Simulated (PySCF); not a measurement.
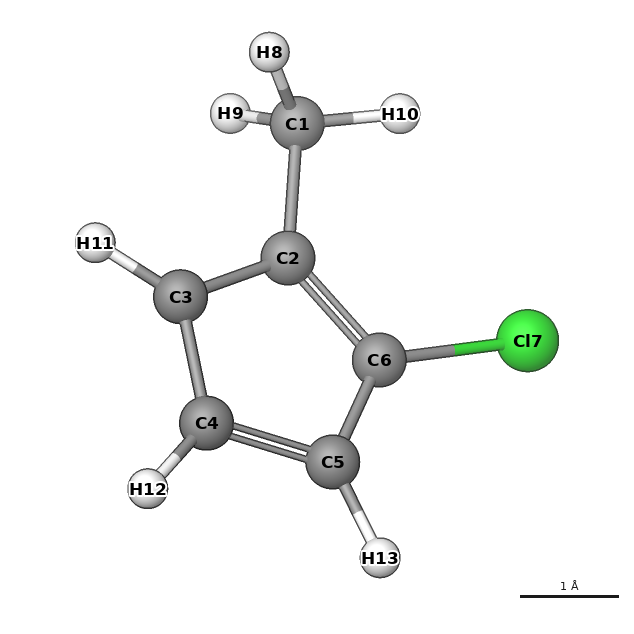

Orthographic view with a scale bar. Charge −1, singlet. Geometry: a frame of a GFN2-xTB molecular-dynamics simulation, not a minimum.

Give an XYZ file in the frame of the picture: x to the right, y up, z towards the viewer, origin at the mean of the atomic positions.

```xyz
13
C6H6Cl
C    0.10   1.75  -0.83
C    0.01   0.38  -0.19
C   -1.09  -0.02   0.58
C   -0.83  -1.31   0.98
C    0.46  -1.71   0.59
C    0.94  -0.67  -0.20
Cl   2.46  -0.47  -1.16
H   -0.18   2.48  -0.08
H   -0.58   1.85  -1.69
H    1.15   1.85  -1.11
H   -1.96   0.53   0.71
H   -1.43  -1.98   1.62
H    0.95  -2.69   0.77
```

Cost: the PBE0/pcSseg-1 NMR shielding run behind this (13 atoms in its input) needed 43 s of wall time on one thread (processor not recorded).
